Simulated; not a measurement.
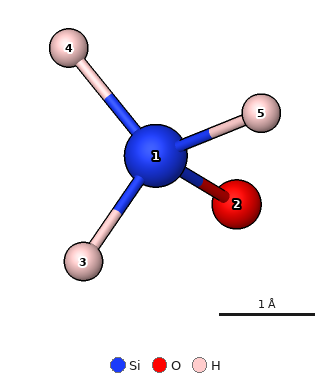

Figure 1. The structure as given in the input (ball-and-stick view, seen at a tilt; atoms are numbered from 1 in the order of the input). Bond lengths as drawn: H–Si 1.49 Å and O–Si 1.69 Å.

Run report: SiH3O, single-point calculation

System: SiH3O, multiplicity 2.
Method: B3LYP/def2-TZVP, UKS.

The geometry was optimised with wB97X-V/def2-SVP.

The input
```yaml
crystal:
  periodic: [false, false, false]
  atoms:
    - {symbol: Si, position_ang: [-0.935720, 0.577690, -0.287322]}
    - {symbol: O, position_ang: [0.298485, -0.339712, 0.406971]}
    - {symbol: H, position_ang: [-2.134106, -0.247444, -0.606486]}
    - {symbol: H, position_ang: [-0.478273, 1.302528, -1.505805]}
    - {symbol: H, position_ang: [-1.244186, 1.543838, 0.810342]}
basis:
  gaussian: {orbitals: def2-TZVP}
magnetization: {spin_polarized: true, initial_magnetization: 1}
hamiltonian: {xc: {name: B3LYP}}
```

Hardware: 1 thread of Arm Neoverse V2, 128 GiB of memory available, shared host.

Run as:
```bash
dft run in.yaml --threads 1 --pin off --max-ram 3480MiB --events-out events.jsonl --progress --plain --runs-dir runs
```

The program's output
```
Functional definition: B3LYP
  name "B3LYP"
  parameter a0 = 0.2
  parameter ax = 0.72
  parameter ac = 0.81
  exchange = (1 - a0 - ax)*slater_x + ax*b88_x + a0*exact_x
  correlation = (1 - ac)*vwn_rpa_c + ac*lyp_c
544 factors; their error is unknown
mean field evaluation 1: about -9967.8877 eV, gradient 3.8e1 eV
mean field evaluation 2: about -9930.0519 eV, gradient 9.7e1 eV
mean field evaluation 4: about -9973.7255 eV, gradient 3.4e0 eV
mean field evaluation 8: about -9973.8182 eV, gradient 9.5e-2 eV
mean field evaluation 16: about -9973.8183 eV, gradient 3.0e-4 eV
mean field evaluation 32: about -9973.8183 eV, gradient 2.4e-6 eV
mean field -9973.81826534 eV, -366.5310607544 hartree, gradient 1.4e-6 eV, S^2 0.754209; 2 other end points of the search recorded, 0 dependent functions left out
reference -9973.81847718 eV, -366.5310685395 hartree; 13, 12 occupied and 73, 74 virtual orbitals, 544 factors
Total energy: -9973.81847718 eV, -366.5310685395 hartree
```

Results in brief

| quantity | value |
| --- | --- |
| outcome | converged |
| total energy | −366.531069 hartree |
| basis functions | 86 |
| ⟨S²⟩ | 0.754 |
| SCF solution under orbital rotations | stable |
| wall time | 6.6 s |
| peak memory | 0.17 GiB |
